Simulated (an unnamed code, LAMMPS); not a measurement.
# Molecular dynamics of glassy 65SiO2-8Al2O3-28SrO (mol %) (115 atoms), part 3 of 3

How do the atoms of glassy 65SiO2-8Al2O3-28SrO (mol %) (115 atoms) move, and what local order do they keep?

unnamed code; Kohn-Sham DFT, PBE, PAW (set soft_2), plane waves.

The cell: 26 Si, 6 Al, 11 Sr and 72 O. The quench rate of 20 K/ps is orders of magnitude faster than experiment. The starting topology of bonds comes from the classical model. Only the Γ point is sampled, in a cell whose shortest periodic width is 12 Å.

So far, density (g/cm³): step 4 (local order late in the run) 3.07.

### Step 5. Single point at the last frame

The last frame is solved once more, with the analyses that the dynamics left out.

input.yaml reads:

```yaml
crystal:
  lattice:
    - [11.76629, 0.0, 0.0]
    - [0.0, 11.76629, 0.0]
    - [0.0, 0.0, 11.76629]
  atoms:
    - { symbol: Si, position: [0.38317, 0.84745, 0.31777] }
    - { symbol: Si, position: [0.01652, 0.71361, 0.91653] }
    - { symbol: Si, position: [0.3737, 0.25184, 0.25096] }
    - { symbol: Si, position: [0.54259, 0.44417, 0.54969] }
    - { symbol: Si, position: [0.15113, 0.51875, 0.03888] }
    - { symbol: Si, position: [0.77802, 0.40777, 0.45906] }
    - { symbol: Si, position: [0.11058, 0.82863, 0.27777] }
    - { symbol: Si, position: [0.93182, 0.60412, 0.55028] }
    - { symbol: Si, position: [0.71887, 0.5868, 0.26456] }
    - { symbol: Si, position: [0.27801, 0.13752, 0.47615] }
    - { symbol: Si, position: [0.76731, 0.63874, 0.88447] }
    - { symbol: Si, position: [0.02356, 0.07382, 0.88974] }
    - { symbol: Si, position: [0.5642, 0.68663, 0.44912] }
    - { symbol: Si, position: [0.2787, 0.9603, 0.86064] }
    - { symbol: Si, position: [0.27285, 0.51136, 0.27502] }
    - { symbol: Si, position: [0.72809, 0.97649, 0.22587] }
    - { symbol: Si, position: [0.47585, 0.55533, 0.12509] }
    - { symbol: Si, position: [0.07193, 0.96015, 0.50673] }
    - { symbol: Si, position: [0.62135, 0.7681, 0.70722] }
    - { symbol: Si, position: [0.30723, 0.34287, 0.59943] }
    - { symbol: Si, position: [0.15227, 0.79362, 0.69321] }
    - { symbol: Si, position: [0.95777, 0.6089, 0.27532] }
    - { symbol: Si, position: [0.99998, 0.36143, 0.16651] }
    - { symbol: Si, position: [0.51858, 0.34533, 0.9717] }
    - { symbol: Si, position: [0.68341, 0.83488, 0.03906] }
    - { symbol: Si, position: [0.68727, 0.18795, 0.72832] }
    - { symbol: Al, position: [0.77231, 0.96397, 0.83717] }
    - { symbol: Al, position: [0.42763, 0.18253, 0.76904] }
    - { symbol: Al, position: [0.19097, 0.56509, 0.54333] }
    - { symbol: Al, position: [0.43207, 0.80923, 0.04016] }
    - { symbol: Al, position: [0.66328, 0.45948, 0.77783] }
    - { symbol: Al, position: [0.95729, 0.94076, 0.08564] }
    - { symbol: Sr, position: [0.55616, 0.10888, 0.43994] }
    - { symbol: Sr, position: [0.80944, 0.90713, 0.53859] }
    - { symbol: Sr, position: [0.53062, 0.09114, 0.02303] }
    - { symbol: Sr, position: [0.17825, 0.09515, 0.14641] }
    - { symbol: Sr, position: [0.94516, 0.21353, 0.62474] }
    - { symbol: Sr, position: [0.92201, 0.145, 0.31562] }
    - { symbol: Sr, position: [0.39523, 0.89624, 0.60816] }
    - { symbol: Sr, position: [0.82308, 0.29181, 0.9427] }
    - { symbol: Sr, position: [0.66745, 0.29718, 0.20889] }
    - { symbol: Sr, position: [0.22503, 0.30219, 0.89839] }
    - { symbol: Sr, position: [0.39339, 0.58294, 0.8168] }
    - { symbol: O, position: [0.85173, 0.29656, 0.43027] }
    - { symbol: O, position: [0.49727, 0.26437, 0.30648] }
    - { symbol: O, position: [0.83649, 0.63465, 0.2103] }
    - { symbol: O, position: [0.16432, 0.04197, 0.88242] }
    - { symbol: O, position: [0.37686, 0.04802, 0.81521] }
    - { symbol: O, position: [0.5595, 0.49499, 0.67565] }
    - { symbol: O, position: [0.99594, 0.07325, 0.02591] }
    - { symbol: O, position: [0.66986, 0.6782, 0.35828] }
    - { symbol: O, position: [0.06805, 0.61717, 0.00209] }
    - { symbol: O, position: [0.43519, 0.24879, 0.90977] }
    - { symbol: O, position: [0.76463, 0.49868, 0.88924] }
    - { symbol: O, position: [0.42478, 0.95055, 0.39416] }
    - { symbol: O, position: [0.72438, 0.31979, 0.76256] }
    - { symbol: O, position: [0.0443, 0.71211, 0.22919] }
    - { symbol: O, position: [0.92286, 0.00436, 0.82475] }
    - { symbol: O, position: [0.65744, 0.09081, 0.1821] }
    - { symbol: O, position: [0.86226, 0.97687, 0.19247] }
    - { symbol: O, position: [0.69459, 0.88946, 0.72872] }
    - { symbol: O, position: [0.24281, 0.82396, 0.31432] }
    - { symbol: O, position: [0.77242, 0.13249, 0.63286] }
    - { symbol: O, position: [0.3293, 0.28138, 0.72065] }
    - { symbol: O, position: [0.10744, 0.73792, 0.81194] }
    - { symbol: O, position: [0.45902, 0.42523, 0.07484] }
    - { symbol: O, position: [0.73646, 0.47074, 0.33905] }
    - { symbol: O, position: [0.77098, 0.92363, 0.98199] }
    - { symbol: O, position: [0.30033, 0.37182, 0.26671] }
    - { symbol: O, position: [0.05247, 0.55234, 0.5781] }
    - { symbol: O, position: [0.96741, 0.04477, 0.51204] }
    - { symbol: O, position: [0.05329, 0.87508, 0.39579] }
    - { symbol: O, position: [0.55616, 0.86797, 0.99374] }
    - { symbol: O, position: [0.06836, 0.39756, 0.05032] }
    - { symbol: O, position: [0.5464, 0.44416, 0.87886] }
    - { symbol: O, position: [0.0703, 0.25011, 0.21824] }
    - { symbol: O, position: [0.55322, 0.17952, 0.7013] }
    - { symbol: O, position: [0.06777, 0.88395, 0.62328] }
    [... 31 atom lines left out ...]
    - { symbol: O, position: [0.32332, 0.88463, 0.9634] }
    - { symbol: O, position: [0.24645, 0.49309, 0.94259] }
    - { symbol: O, position: [0.38883, 0.10662, 0.55254] }
    - { symbol: O, position: [0.67768, 0.65783, 0.77759] }
    - { symbol: O, position: [0.72644, 0.99235, 0.37029] }
    - { symbol: O, position: [0.4028, 0.56462, 0.24299] }
kpoints:
  mp_grid: { grid: [1, 1, 1] }
hamiltonian:
  xc: pbe
scf:
  occupations: { method: gaussian, width: 0.025 }
output:
  forces: true
  stress: true
  populations: true
  dos:
    method: { smearing: { sigma: 0.15 } }
    de: 0.1
    projected: { site_lists: { Al: [Al], O: [O], Si: [Si], Sr: [Sr] } }
  eigenvalues: true
  write_density: true
  write_potential: true
  volumetric_format: npy
```

On the command line:

```
$ dft run input.yaml --threads 4 --pin off --max-ram 8192MiB --backend cpu --events-out ev --progress --plain --runs-dir out
```

Numbers of over 12 decimals in the logs are rounded to 6 here.

The program printed:

```text
[...]
Crystal: 115 atoms, lattice volume = 1628.991 Å³
Basis set: ecut = 420 eV, 31799 PW (Γ), exchange–correlation on 160×160×160 points (8 copies of the dense FFT grid, shifted against one another)
Bands: 447, of which v1, the nominal top of the filled ones, is band 332 counted from 1 (331 counted from 0)
Symmetry: 1 space group operations
[...]
k-points: 1
[...]
SCF iter   1: F=—  HF=-99739.925183 eV  |F-HF|=—  |Δ(HF+E_count)|=         —  Δρ=1.76e-3  dr2=5.50e-2  ethr=1.77e-3  ⟨swp⟩=7.0  Hψ=2298  notcnv=0  defer=106
[...]
SCF iter   9: F=-99739.950693 eV  HF=-99739.950693 eV  |F-HF|=2.53e-8  |Δ(HF+E_count)|=   4.29e-9  Δρ=1.30e-6  dr2=2.94e-8  ethr=1.51e-11  ⟨swp⟩=19.0  Hψ=4495  notcnv=0
SCF 1 converged in 9 iterations: F = -99739.950693 eV  dr2 = 2.94e-8
[...]
SCF converged after 9 iterations
Free energy (F): -99739.950693 eV
[...]
Internal energy: -99739.950693 eV  (E = F + TS)
E sigma→0 (E₀):  -99739.950693 eV
Fermi energy:    6.317588 eV
[...]
--- Forces (eV/Å), atoms counted from 1 ---
  atom   1  Si     0.81072832    -0.36474758    -1.72435458
  atom   2  Si     0.03689022     2.01953820     1.75596721
  atom   3  Si    -1.16020847     0.32166794     1.24866140
  atom   4  Si    -0.40013936     0.90062172     0.38484945
  atom   5  Si     0.23603985    -1.55054438    -0.88625967
  atom   6  Si     0.13148206     0.98590236     1.27180697
  atom   7  Si    -0.97637059     0.21530071    -0.92452850
  atom   8  Si    -2.06438082     0.78436781    -2.04669126
  atom   9  Si    -1.86547056     0.93554592     0.13321920
  atom  10  Si     1.48368116    -0.62839482    -0.60494717
  atom  11  Si     0.05210503    -0.66399256     1.10008136
  atom  12  Si    -1.20104981     0.72145782    -0.53548316
  atom  13  Si    -0.09851609    -0.43687273    -1.04261968
  atom  14  Si     0.00322550     0.49455834    -0.79047210
[...]
atom 114  O      0.03889866    -0.37991343    -1.41637136
  atom 115  O     -0.46136700     0.28971106    -0.29384779
  max |Σ_I F_I| component: 1.29e-4 eV/Å
--- Stress (GPa, compression-positive) ---
        1.159778       0.200551      -1.041624
        0.200552      -1.930584      -1.029096
       -1.041620      -1.029094      -0.056631
  P = ⅓ Tr σ = -0.2758 GPa (-2.758 kbar)
--- Band table (eV) ---
[...]
--- Löwdin populations: 115 sites ---
  site symbol       q [e]
     0     Si      2.3373
     1     Si      2.2323
     2     Si      2.4050
[...]
114      O      6.7723
  spilling = 0.013024 (of n_electrons = 664.000000)
```

It took 52 s on 4 threads of AMD EPYC 7R43, shared host; peak memory 2.3 GiB.

The run gave:

- free energy: -99739.9507 eV
- free energy per atom: -867.3039 eV/atom
- SCF cycles: 9
- pressure: -0.2758 GPa
- r.m.s. force component: 0.7728 eV/Å
- longest force: 3.362 eV/Å
- Fermi energy: 6.318 eV
- gap (highest filled to lowest empty level): 3.322 eV
- spilling of the projection: 0.01302

Neighbours are counted within 2.12 Å (O-Si), 3.05 Å (O-Sr), 2.19 Å (O-Al), the cutoffs taken from the dynamics.

Length of the force by element and coordination:

```csv
element,coordination,atoms,mean length of the force (eV/Å),spread,least,most
Al,all,6,1.49,0.391,0.782,2.12
O,all,72,0.975,0.489,0.203,2.49
O,2,37,0.995,0.472,0.244,2.03
O,3,27,0.907,0.546,0.203,2.49
O,4,8,1.11,0.288,0.617,1.52
Si,all,26,1.85,0.606,0.917,3.36
Sr,all,11,0.761,0.299,0.215,1.19
Sr,4,2,0.575,0.0425,0.532,0.617
Sr,5,3,0.877,0.129,0.705,1.01
Sr,6,6,0.765,0.369,0.215,1.19
```

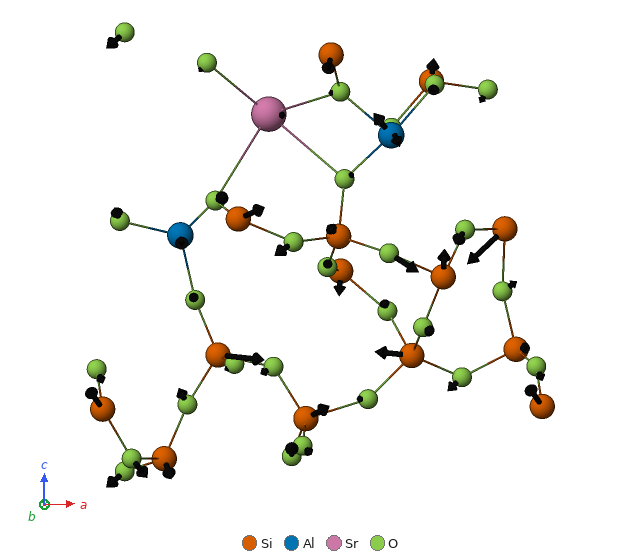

Forces as arrows; the longest in the cell is 3.36 eV/Å. Drawn is a slice 4 Å thick, seen along the normal of the ac plane. Bonds to atoms that aren't drawn are left out.

Löwdin charges by element and coordination (they lack the spilled electrons, 0.075 e an atom on average):

```csv
element,coordination,atoms,mean charge (e),spread,least,most
Al,all,6,1.31,0.0357,1.26,1.38
O,all,72,-0.873,0.0915,-1.06,-0.758
O,2,37,-0.806,0.0389,-0.966,-0.758
O,3,27,-0.930,0.0711,-1.04,-0.828
O,4,8,-0.984,0.0849,-1.06,-0.817
Si,all,26,1.68,0.0569,1.59,1.77
Sr,all,11,1.81,0.0148,1.78,1.83
Sr,4,2,1.79,0.0106,1.78,1.80
Sr,5,3,1.81,0.0186,1.78,1.82
Sr,6,6,1.81,0.0099,1.80,1.83
```

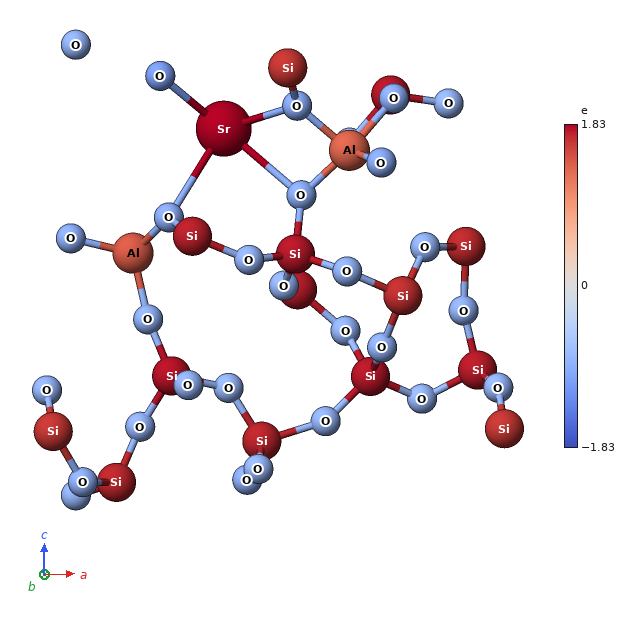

Atoms coloured by Löwdin charge. Drawn is a slice 4 Å thick, seen along the normal of the ac plane. Bonds to atoms that aren't drawn are left out.

Density of states as counts of states in windows of 1 eV (from the Fermi level), total and the larger projections:

```csv
from (eV),to (eV),total,O p,Si p
-14,-12,0.0,0.0,0.0
-12,-11,6.5,4.3,0.3
-11,-10,15.1,10.1,1.0
-10,-9,15.2,10.6,1.4
-9,-8,28.3,21.0,3.9
-8,-7,32.4,24.8,4.7
-7,-6,42.3,33.6,4.5
-6,-5,71.4,61.3,4.1
-5,-4,82.7,75.8,2.3
-4,-3,90.1,84.9,1.5
-3,-2,40.7,39.0,0.5
-2,-1,7.2,6.8,0.2
-1,1,0.0,0.0,0.0
1,2,2.0,0.0,0.0
2,3,5.3,0.4,0.3
3,4,23.1,1.8,2.6
4,5,45.1,3.0,6.5
```

Between -26 and -14 eV lie 210 more states.

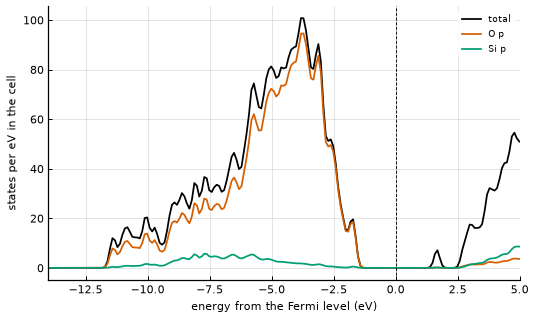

Total and projected density of states, with the broadening of the input.

The levels nearest the highest filled one (over half full), pooled over k-points and spins:

```csv
level less the highest filled one (eV),occupation
-0.491,2
-0.472,2
-0.285,2
-0.147,2
-0.0601,2
0,2
3.32,0
4.40,0
4.58,0
4.67,0
4.78,0
4.92,0
```

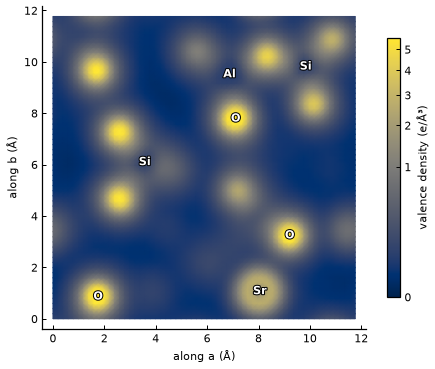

Valence density in the ab plane at fractional z = 0.026, with atoms of Si and Al and Sr and O within 0.2 Å of it. It is the smooth field of the valence electrons, not physical close to the nuclei. The map starts off the cell's origin, so that atoms lie inside it. The colour scale is stretched toward low values.

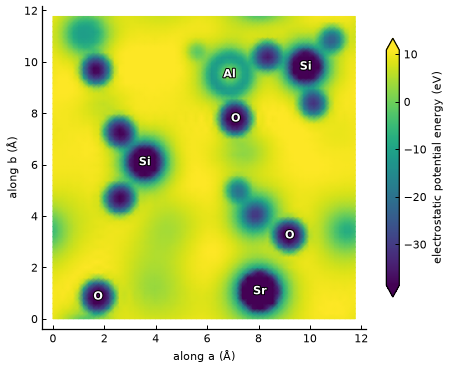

Electrostatic potential energy in the ab plane at fractional z = 0.026, with atoms of Si and Al and Sr and O within 0.2 Å of it. With pseudopotentials it is smooth inside the atoms' cores, unlike the true potential. The map starts off the cell's origin, so that atoms lie inside it.

Mean Löwdin charges: Al +1.31, O -0.87, Si +1.68, Sr +1.81 e (they miss 1.3 % of the electrons, so they add up to more than the cell's charge).

A closer look about O105, picked at random: 10 atoms, nearest first, numbered in the order of the input, with positions taken from that point.

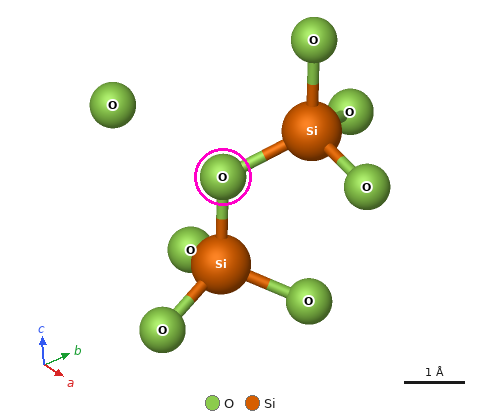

The atoms of the table, within 3.0 Å (arrows a, b, c point along x, y, z); some may hide others; the central atom is ringed.

```csv
atom,x,y,z,distance (Å),bonds,Löwdin charge (e),Fx,Fy,Fz (eV/Å)
O105,0.00,0.00,0.00,0.00,2,-0.76,0.79,0.53,1.66
Si25,0.10,-0.23,-1.58,1.60,4,1.72,-1.23,0.29,-1.40
Si16,0.62,1.44,0.62,1.69,4,1.59,-1.14,0.79,2.15
O73,-1.40,0.16,-2.11,2.54,3,-0.90,0.79,0.97,-0.60
O60,2.20,1.44,0.23,2.64,3,-0.90,-0.03,0.24,0.33
O68,1.13,0.82,-2.25,2.64,2,-0.82,0.43,0.14,-0.39
O93,0.40,-1.69,-2.16,2.77,2,-0.77,0.95,-1.54,-0.31
O59,-0.21,2.78,0.11,2.79,3,-1.04,0.72,-0.92,0.17
O114,0.60,1.62,2.32,2.90,4,-1.06,0.04,-0.38,-1.42
O51,-0.06,-2.07,2.18,3.01,2,-0.79,-0.13,0.66,0.39
```

The column of bonds counts only the pairs O-Si within 2.12 Å, O-Sr within 3.05 Å, O-Al within 2.19 Å; other neighbours, such as metal atoms beside each other in a compound, aren't counted, and periodic images can show an atom twice.

### Step 6. Outcome

```json
{
  "mean temperature, second half": "398.2 K",
  "temperature swing, second half": "25.39 K",
  "free energy per atom": "-867.3039 eV/atom",
  "pressure": "-0.2758 GPa",
  "r.m.s. force component": "0.7728 eV/Å",
  "gap (highest filled to lowest empty level)": "3.322 eV",
  "wall time of the 2 DFT runs": "44 min"
}
```

What this shows: Over the second half of 130 fs the temperature averages 398 K with swings of 25 K r.m.s. The mean temperature of 398 K lies well off the 300 K of the input, so the thermostat hasn't yet brought the run to equilibrium. The count of bonds goes from 184 in the first frame to 187 in the last, by one set of cutoffs: 5 pairs passed out of them and 8 came within. The run spans 0.13 ps, too short for its means to be equilibrium values. With the cutoffs above, all Al atoms have 4, 51 % of O atoms have 2, all Si atoms have 4 and 55 % of Sr atoms have 6 bonded neighbours. 78 % of the oxygens bridge two formers (Si and Al) and 22 % are non-bridging.

The highest filled and lowest empty levels differ by 3.32 eV (at Γ alone); a semilocal functional tends to put such gaps too low. In a disordered cell it changes from sample to sample, and tail or defect levels can set it.

**Limits.** The network of bonds at the start is that of the classical potential that made the cell; in DFT 5 of its 184 bonded pairs passed out of the cutoffs and 8 came within them. The stress is far from hydrostatic: its diagonal is 1.2, -1.9, -0.1 GPa, compression counted positive. The pressure of a single frame lacks the kinetic term, about 0.39 GPa here.

[Logs are printed without paths, hosts, clocks, repeated set-up lines and the standing remarks that a program may print on its own settings, such as how far it seeks lower states.]

[Hosts, paths, dates, database ids (printed as entryN), source tags and the programs' standing remarks are cut or masked in the printed files.]
